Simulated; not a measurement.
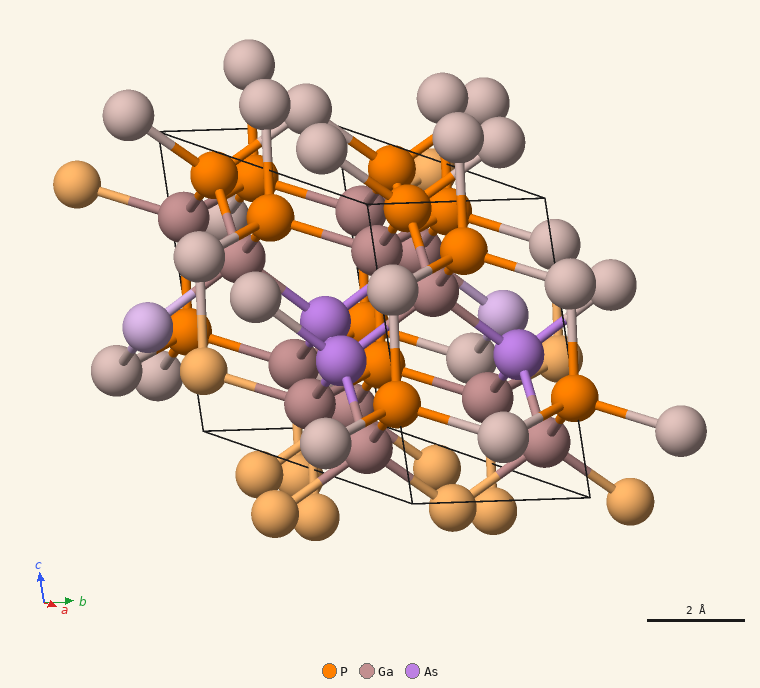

Fig. 1: The input geometry (ball-and-stick view of the cell 2 times as large as that of the calculation, set on its symmetry axes, seen slightly off an axis; neighbours outside the cell are drawn fainter). An atom can appear more than once, as a periodic image.

# Run report: Ga₄AsP₃, single-point calculation

System: Ga₄AsP₃ (Cm, 8 atoms in the cell).
Method: DFT, PBE with spin-orbit coupling, plane waves, PAW.

The structure was built on a prototype by a generator; it need not be a known phase. The run did not end well. The geometry comes from this level: r2SCAN.

The input
```yaml
crystal:
  lattice:
    - [7.2257544934, -1.9405436541, 0.0313969901]
    - [7.2257544934, 1.9405436541, 0.0313969901]
    - [-3.1462701241, 0.0, 5.9340105434]
  atoms:
    - { symbol: P, position: [1.0016702205, 1.0016702205, 0.6682695773] }
    - { symbol: P, position: [0.7502354982, 0.7502354982, 0.0842149523] }
    - { symbol: Ga, position: [0.1869004892, 0.1869004892, 0.8592906969] }
    - { symbol: Ga, position: [0.9369205911, 0.9369205911, 0.2711822958] }
    - { symbol: P, position: [0.4987068776, 0.4987068776, 0.1657744382] }
    - { symbol: As, position: [0.2506384101, 0.2506384101, 0.583043869] }
    - { symbol: Ga, position: [0.6838218649, 0.6838218649, 0.3445340477] }
    - { symbol: Ga, position: [0.4411060486, 0.4411060486, 0.773690123] }
kpoints:
  mp_grid: { grid: [8, 8, 4] }
  band_path:
    path:
      - [0.0, 0.0, 0.0]
      - [-0.27299388, 0.27299388, 0.0]
      - [0.27299388, 0.72700612, 0.0]
      - [0.5, 0.5, 0.0]
      - [0.5, 0.5, -0.5]
      - [0.2500080361, 0.7499919639, -0.5]
      - [-0.2500080361, 0.2500080361, -0.5]
      - [0.0, 0.0, -0.5]
      - [0.0, 0.5, -0.5]
    npoints: 1
hamiltonian:
  xc: pbe
scf:
  occupations: { method: fermi_dirac, width: 0.02 }
  n_extra_bands: 12
magnetization:
  noncollinear: true
  spin_orbit: true
output:
  forces: true
  stress: true
  eigenvalues: true
  write_density: true
  write_potential: true
  elf: true
  volumetric_format: npy
```

Launched with:
```bash
dft run input.yaml --threads 4 --pin off --max-ram 6451MiB --backend cpu --events-out ev --progress --plain --runs-dir out
```

What the program printed
```
scf.n_extra_bands = 12 over 82 filled bands (N_el = 82.0): the run solves 94 bands
Engine: dft, aarch64-unknown-linux-gnu
Pseudopotentials: kind: paw_fr
Pseudopotential: P, paw_fr, valence charge 5, recommended cutoff 420 eV (normal), P.paw#standard-fr
Pseudopotential: Ga, paw_fr, valence charge 13, recommended cutoff 420 eV (normal), Ga.paw#standard-fr
Pseudopotential: As, paw_fr, valence charge 15, recommended cutoff 420 eV (normal), As.paw#standard-fr
Functional definition: PBE
  parameter kappa = 0.804
  parameter beta = 0.06672455060314922
  exchange = pbe_x(kappa = kappa, mu = beta*pi^2/3)
  correlation = pbe_c(beta = beta)
non-collinear run that drives no moment, with spin-orbit: no starting moment large enough to seed its density (crystal.atoms[].spin), no starting occupations that ask for one, no magnetisation constraint and no magnetic field, so the semilocal B_xc is pinned to zero
Crystal: 8 atoms, lattice volume = 166.795 Å³
Basis set: ecut = 420 eV, 3297 PW (Γ), exchange–correlation on 108×108×90 points (8 copies of the dense FFT grid, shifted against one another)
Bands: 94, of which v1, the nominal top of the filled ones, is band 82 counted from 1 (81 counted from 0)
Symmetry: 2 space group operations + 2 with time reversal
Magnetic group: BNS 8.33 (UNI 40), of the structure as read, at distance tolerance 5.5e-5 Å
k-points: 78 of 256 (time reversal used)
Projection manifold: j_resolved (fully-relativistic pseudo-atomic orbitals)
Non-local potential: P, projectors of the file, l = 0: 2, l = 1: 4, l = 2: 4
Non-local potential: Ga, projectors of the file, l = 0: 2, l = 1: 4, l = 2: 6, l = 3: 2
Non-local potential: As, projectors of the file, l = 0: 2, l = 1: 4, l = 2: 6, l = 3: 2
PAW form: soft (Blöchl's): semilocal exchange-correlation on the pseudo side does not see the compensation charge
PAW one-centre angular grid: P, 110 points (default); XC on 64 Gauss nodes
PAW one-centre angular grid: Ga, 590 points (default); XC on 64 Gauss nodes
PAW one-centre angular grid: As, 590 points (default); XC on 64 Gauss nodes
Initial density: superposition of atomic densities (chi_scale 0.1, normalization cell, long waves kept (reshape's long-wave potential 0.03 eV rms))
Initial wavefunctions: pseudopotential atomic-orbital guess
Functional: x = pbe(κ = 0.804, μ = 0.2195149727645171), c = pbe(β = 0.06672455060314922)
SCF iter   1: F=—  HF=-22259.407758 eV  |F-HF|=—  |Δ(HF+E_count)|=         —  Δρ=4.20e-2  dr2=2.64e0  dr2_m=0.00e0 (ungated)  ethr=3.10e-3  |M|=0.00e0 ∫|m|=0.00e0 μB  |m|>n=0.0e0 m-floor=0.0e0 τ_xc=0.0e0  β_m=0.30  ⟨swp⟩=7.0  Hψ=35259  notcnv=0  defer=2
preconditioner: auto → Resta (q_TF=auto, 2.424 Å⁻¹)  ε∞=4.3  [insulator: Δε(μ)=1.093 eV  Ē_g=13.437 eV  σ=0.020 eV  W_gap=1.00  n_scr=38 (ndim 8)  ℏωp=24.4 eV  f_vac=0.000  D(μ)=0.00/eV (n_scr^D=0)  ε∞_Penn≈4.3]
spin=Noncollinear: Resta preconditioning applied to the charge; magnetization (m_x, m_y, m_z) channels mix plain (no charge-response kernel on spin).
SCF iter   2: F=—  HF=-22259.072598 eV  |F-HF|=—  |Δ(HF+E_count)|=   3.35e-1  Δρ=3.06e-2  dr2=1.36e0  dr2_m=0.00e0 (ungated)  ethr=3.10e-3  |M|=0.00e0 ∫|m|=0.00e0 μB  |m|>n=0.0e0 m-floor=0.0e0 τ_xc=0.0e0  β_m=0.65  ⟨swp⟩=1.0  Hψ=8586  notcnv=0  defer=89
SCF iter   3: F=—  HF=-22258.805499 eV  |F-HF|=—  |Δ(HF+E_count)|=   2.67e-1  Δρ=4.24e-3  dr2=3.94e-2  dr2_m=0.00e0 (ungated)  ethr=1.65e-3  |M|=0.00e0 ∫|m|=0.00e0 μB  |m|>n=0.0e0 m-floor=0.0e0 τ_xc=0.0e0  β_m=0.75  ⟨swp⟩=2.2  Hψ=9574  notcnv=0  defer=386
SCF iter   4: F=—  HF=-22258.813383 eV  |F-HF|=—  |Δ(HF+E_count)|=   7.88e-3  Δρ=1.48e-3  dr2=5.39e-3  dr2_m=0.00e0 (ungated)  ethr=4.80e-5  |M|=0.00e0 ∫|m|=0.00e0 μB  |m|>n=0.0e0 m-floor=0.0e0 τ_xc=0.0e0  β_m=0.70  ⟨swp⟩=3.0  Hψ=14587  notcnv=0  defer=390
SCF iter   5: F=—  HF=-22258.814370 eV  |F-HF|=—  |Δ(HF+E_count)|=   9.87e-4  Δρ=9.12e-4  dr2=1.27e-3  dr2_m=0.00e0 (ungated)  ethr=6.58e-6  |M|=0.00e0 ∫|m|=0.00e0 μB  |m|>n=0.0e0 m-floor=0.0e0 τ_xc=0.0e0  β_m=0.84  ⟨swp⟩=2.0  Hψ=13884  notcnv=0  defer=390
SCF iter   6: F=—  HF=-22258.816138 eV  |F-HF|=—  |Δ(HF+E_count)|=   1.77e-3  Δρ=3.29e-4  dr2=1.72e-4  dr2_m=0.00e0 (ungated)  ethr=1.55e-6  |M|=0.00e0 ∫|m|=0.00e0 μB  |m|>n=0.0e0 m-floor=0.0e0 τ_xc=0.0e0  β_m=0.69  ⟨swp⟩=2.0  Hψ=13104  notcnv=0  defer=390
SCF iter   7: F=—  HF=-22258.816147 eV  |F-HF|=—  |Δ(HF+E_count)|=   9.24e-6  Δρ=8.79e-5  dr2=1.30e-5  dr2_m=0.00e0 (ungated)  ethr=2.10e-7  |M|=0.00e0 ∫|m|=0.00e0 μB  |m|>n=0.0e0 m-floor=0.0e0 τ_xc=0.0e0  β_m=0.76  ⟨swp⟩=2.0  Hψ=13338  notcnv=0  defer=390
SCF iter   8: F=—  HF=-22258.816122 eV  |F-HF|=—  |Δ(HF+E_count)|=   2.52e-5  Δρ=3.48e-5  dr2=2.11e-6  dr2_m=0.00e0 (ungated)  ethr=1.59e-8  |M|=0.00e0 ∫|m|=0.00e0 μB  |m|>n=0.0e0 m-floor=0.0e0 τ_xc=0.0e0  β_m=0.88  ⟨swp⟩=2.3  Hψ=13745  notcnv=0  defer=390
SCF iter   9: F=—  HF=-22258.816129 eV  |F-HF|=—  |Δ(HF+E_count)|=   7.61e-6  Δρ=2.52e-5  dr2=6.91e-7  dr2_m=0.00e0 (ungated)  ethr=2.58e-9  |M|=0.00e0 ∫|m|=0.00e0 μB  |m|>n=0.0e0 m-floor=0.0e0 τ_xc=0.0e0  β_m=0.71  ⟨swp⟩=2.8  Hψ=12789  notcnv=0  defer=390
SCF iter  10: F=-22258.816129 eV  HF=-22258.816129 eV  |F-HF|=7.77e-8  |Δ(HF+E_count)|=   1.30e-7  Δρ=4.90e-6  dr2=4.33e-8  dr2_m=0.00e0 (ungated)  ethr=1.22e-10  |M|=0.00e0 ∫|m|=0.00e0 μB  |m|>n=0.0e0 m-floor=0.0e0 τ_xc=0.0e0  ⟨swp⟩=17.4  Hψ=66248  notcnv=0
SCF 1 converged in 10 iterations: F = -22258.816129 eV  dr2 = 4.33e-8
  greatest PAW one-centre occupation: 0.999 electrons in one spin orbital (limit 2), on the As atom at site 5 (counted from 0), in its partial waves of l = 2
```

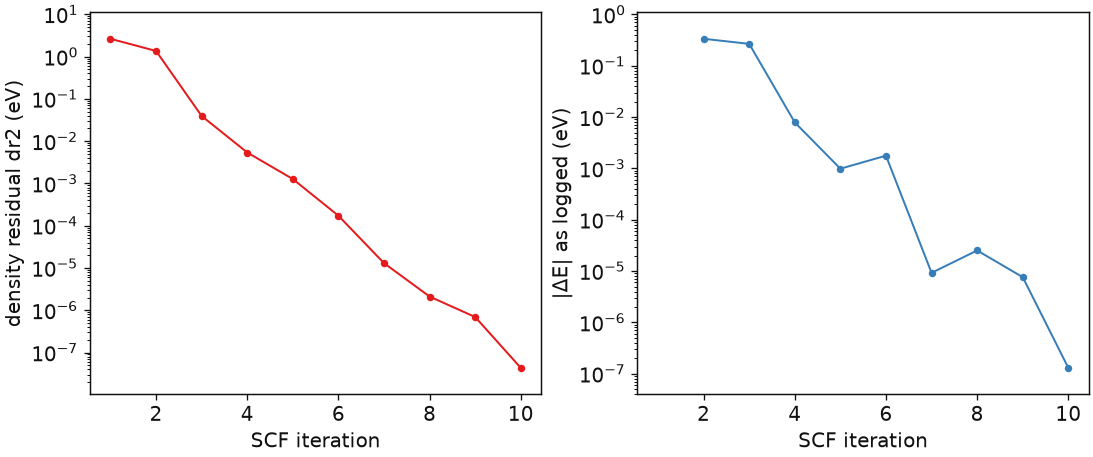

Fig. 2: Convergence of the self-consistent field: density residual dr2 and size of the energy change against the SCF iteration. The run ended after 10 iterations.

```
NSCF: frozen V_eff on 9 k-points
```

Outcome

```tsv
quantity	value
outcome	stopped at the time limit
space group (tolerance 0.01 Å)	Cm (8)
hardware	4 threads of Arm Neoverse V1, 24 GiB of memory available, shared host
wall time	4 min (CPU time 16 min)
peak memory	2.8 GiB
```

Diagnosis

The run was cut off by its time limit, so the output is incomplete.
